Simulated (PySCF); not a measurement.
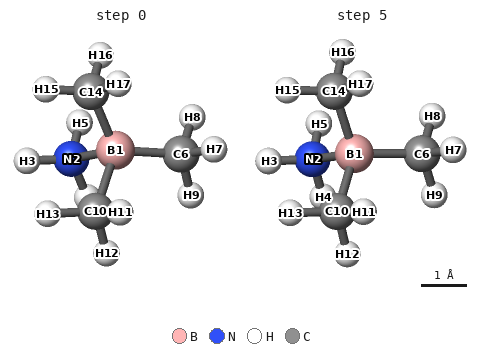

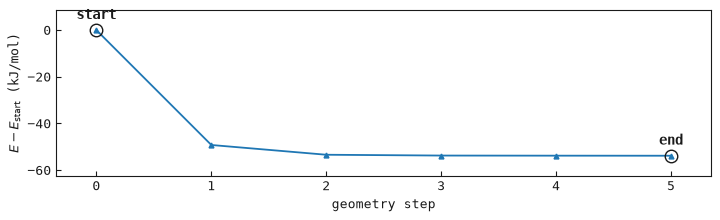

First and last geometry of a relaxation of C$_{3}$H$_{12}$BN, with the history of the run. A ball-and-stick model, seen from a free direction.

The start comes from GFN2-xTB. Its atoms were then displaced at random by about 0.03 Å.

Method: PySCF, PBE0-D3(BJ)/def2-SVP geometry optimisation, gas phase. 

**Read the history and describe the run.**

It converged. H4 moves most after the best rigid fit: 0.12 Å. By element the largest moves are H 0.12 Å, B 0.10 Å, C 0.06 Å, N 0.02 Å. Some distances before and after: B1–C10 1.711 → 1.621 Å, N2–H4 1.091 → 1.021 Å, B1–C6 1.560 → 1.621 Å, C14–H15 1.051 → 1.106 Å. Bond angles that change, for instance: B1–C14–H16 105.4° → 113.5°, H3–N2–H4 115.6° → 108.1°, C6–B1–C14 121.0° → 113.8°. After 5 geometry steps the energy has fallen by 53.8 kJ/mol.

| step | E − E(0), kJ/mol |
| --- | --- |
| 0 | 0.00 |
| 1 | -49.21 |
| 2 | -53.39 |
| 3 | -53.74 |
| 4 | -53.79 |
| 5 | -53.81 |

Cost: the PBE0-D3(BJ)/def2-SVP geometry optimisation behind this (17 atoms in its input) took 94 s on one thread of Intel Xeon at 2.5 GHz, with a peak memory of 0.55 GiB. The host was shared with other jobs, which can slow a run.
